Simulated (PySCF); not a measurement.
## A study: C6H4O2, SMILES `O=C1C=CC(=O)C=C1`

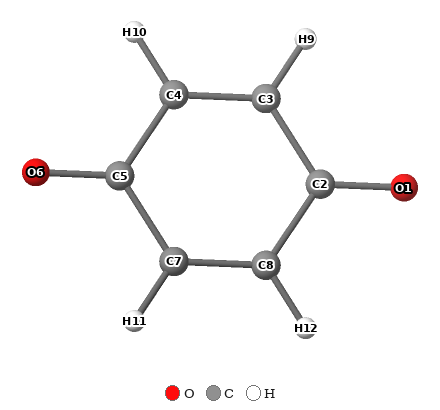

The molecule, with its atoms numbered as below. No frequency check shows the geometry to be a minimum.

Coordinates in Å:

```
O1       2.6682    0.0000    0.0000
C2       1.4541   -0.0000    0.0000
C3       0.6673    1.2495    0.0000
C4      -0.6673    1.2495    0.0000
C5      -1.4541   -0.0000    0.0000
O6      -2.6682    0.0000    0.0000
C7      -0.6673   -1.2495    0.0000
C8       0.6673   -1.2495    0.0000
H9       1.2407    2.1662    0.0000
H10     -1.2407    2.1662    0.0000
H11     -1.2407   -2.1662    0.0000
H12      1.2407   -2.1662    0.0000
```

Part 1: Excited states

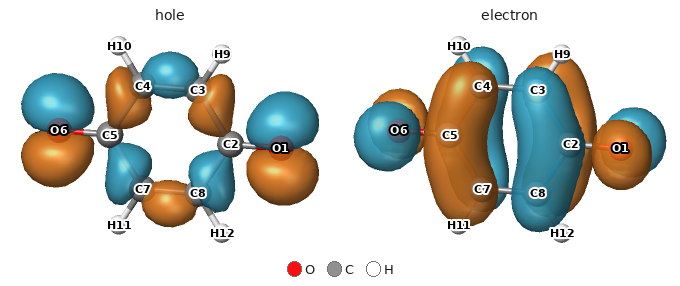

Leading natural transition orbital pair of S₂ (TDA singlet states); the surfaces enclose about 85 % of each orbital's density.

PySCF calculation, B3LYP/6-31+G*, gas phase; geometry: GFN2-xTB.

Q: Characterise the state.

A: 2.75 eV (450 nm), f = 0.000 (dark), n → π*; the leading pair carries 98 %; hole on O1 and O6 (35 % each), electron on O1 and O6 (18 % each), C2 and C5 (13 % each) and C3, C4, C7 and C8 (9 % each); their centroids lie 0.0 Å apart. In canonical orbitals it is mainly HOMO−1 → LUMO (98 %). The HOMO–LUMO gap is 3.83 eV.

Part 2: Magnetic shielding

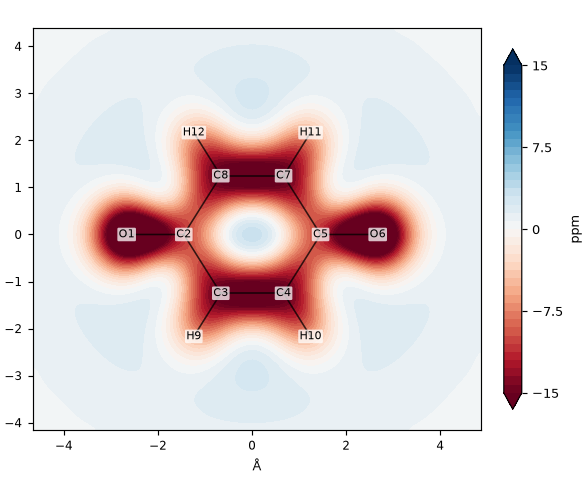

NICSzz (the component normal to the ring) 1.0 Å above the plane of the 6-membered ring C2/C3/C4/C5/C7/C8; GIAO shieldings; atoms are projected onto the map; negative values mean shielding.

Computed with PySCF, B3LYP/def2-SVP, geometry: GFN2-xTB.

Q: What does the map say about the ring?

A: It is neither clearly diatropic nor paratropic (non-aromatic): NICS(0) = +8.9, NICS(1) = +1.0, NICS(1)zz = +3.5 ppm.

Part 3: The π system

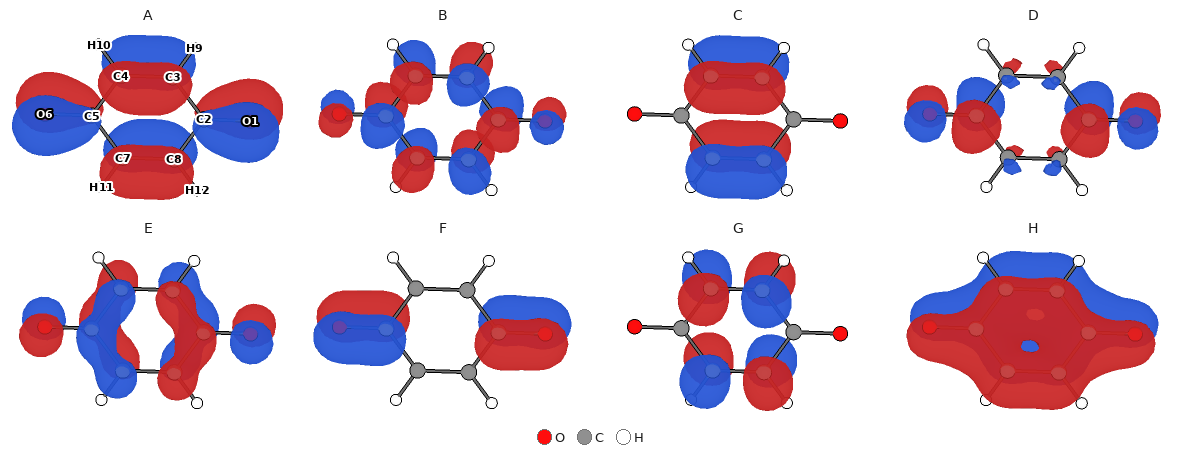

Natural orbitals of the π active space, CASSCF(8,8), singlet state, in random order.

Computed with PySCF, def2-SVP basis, geometry: GFN2-xTB.

Q: Which orbitals are strongly, which singly and which weakly occupied?

A: Strongly: H (1.95), F (1.92), C (1.91), A (1.87). Weakly: E (0.15), G (0.08), D (0.07), B (0.04). Broadly, orbitals with more nodes between bonded atoms hold fewer electrons.

Q: How multiconfigurational is the state?

A: The leading determinant weighs 0.83; the effective number of unpaired electrons, Σ n²(2−n)², is 0.25; the most occupied of the weakly occupied orbitals holds 0.15 e, as in an ordinary closed-shell π system. The active space lowers the energy by 3.41 eV against Hartree–Fock.

Q: Where does the lowest triplet lie relative to the singlet, at this geometry and within this active space?

A: 3.27 eV above it by strongly contracted NEVPT2 (+3.35 eV by CASSCF); a small basis tends to put such gaps a few tenths of an eV too high. This is a vertical energy for π states alone; a state that uses lone pairs or σ orbitals may lie lower.

The PySCF runs shown took 4.7 min, 68 s and 76 s on 1 thread of Intel(R) Xeon(R) Platinum 8259CL CPU @ 2.50GHz (Skylake/Cascade Lake) (shared host).
